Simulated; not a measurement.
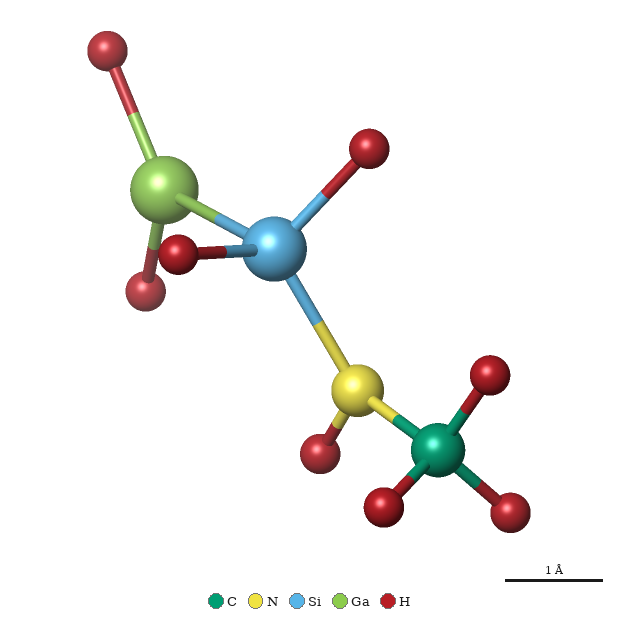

Starting geometry of the run.

The calculation was set up as follows.

```yaml
crystal:
  periodic: [false, false, false]
  atoms:
    - {symbol: C, position_ang: [-0.736983, 1.953563, 0.381411]}
    - {symbol: N, position_ang: [-0.623487, 0.515911, 0.255398]}
    - {symbol: Si, position_ang: [0.807100, -0.270987, -0.296359]}
    - {symbol: Ga, position_ang: [0.470402, -2.655201, -0.218499]}
    - {symbol: H, position_ang: [-1.516270, 2.221417, 1.100665]}
    - {symbol: H, position_ang: [-0.957853, 2.463378, -0.566295]}
    - {symbol: H, position_ang: [0.204156, 2.361014, 0.760347]}
    - {symbol: H, position_ang: [-1.502767, 0.056057, 0.081847]}
    - {symbol: H, position_ang: [1.235607, 0.121924, -1.683099]}
    - {symbol: H, position_ang: [1.934274, 0.164901, 0.580656]}
    - {symbol: H, position_ang: [1.666624, -3.672898, -0.316738]}
    - {symbol: H, position_ang: [-0.980813, -3.259086, -0.079346]}
basis:
  gaussian: {orbitals: def2-SVP}
hamiltonian: {xc: {name: r2SCAN}}
md: {timestep: 1 fs, n_steps: 30, ensemble: nvt_nose_hoover, temperature: 1000, initial_velocities: maxwell_boltzmann, seed: 298}
```

It was started with:

```sh
dft run in.yaml --threads 2 --pin off --events-out ev --progress --plain --max-ram 32768MiB --backend cpu
```

What the program printed (its end):

```
mean field -62898.26647149 eV, -2311.4686588509 hartree, gradient 2.6e-5 eV, S^2 0.000000; 1 other end points of the search recorded, 0 dependent functions left out
the calculation of the forces begins
reference -62898.26648530 eV, -2311.4686593584 hartree; 33, 33 occupied and 85, 85 virtual orbitals, 1345 factors
md step    30: t =    30.00 fs  T =   381.6 K  F+E_penalty+E_count = -62898.26647149 eV  E_kin = 0.493216 eV  conserved = -62897.79762800 eV  (32 SCF iters)
Total energy: -62898.26648530 eV, -2311.4686593584 hartree
Atom 0 at    -0.719159     2.244897     0.408852 Å, force     2.973904    -1.258785     2.570775 eV/Å
Atom 1 at    -0.711065     0.762381     0.305751 Å, force     0.190905    -0.878778    -0.384253 eV/Å
Atom 2 at     0.699469    -0.309469    -0.285942 Å, force    -2.373252     0.626220    -0.324948 eV/Å
Atom 3 at     0.522040    -2.749480    -0.231174 Å, force    -0.422628     0.305842    -0.433212 eV/Å
Atom 4 at    -1.540585     2.624889     1.023637 Å, force    -0.325349    -0.142365     0.044038 eV/Å
Atom 5 at    -0.664146     2.783362    -0.505278 Å, force    -0.117497     0.665422    -1.490843 eV/Å
Atom 6 at     0.281347     2.563777     1.018089 Å, force    -2.105493    -0.583858    -1.275643 eV/Å
Atom 7 at    -1.670432     0.341295     0.152260 Å, force     1.562999     0.635389     0.160674 eV/Å
Atom 8 at     0.823234    -0.154829    -1.813983 Å, force     0.297663     0.064715     0.413342 eV/Å
Atom 9 at     2.051974    -0.129645     0.296829 Å, force     0.005073     0.646401     0.267125 eV/Å
Atom 10 at     1.897137    -3.340681     0.305861 Å, force    -0.354003    -0.259251    -0.126196 eV/Å
Atom 11 at    -0.663941    -3.534385    -1.039576 Å, force     0.667678     0.179047     0.579139 eV/Å
Dipole moment:    -0.199422     0.083035     0.085916 e Å
```

The run converged.

The calculation behind this (12 atoms in its input) took 92 s (wall time) on 2 threads of AMD EPYC 7R13. The host was shared with other jobs. The program was a development build.
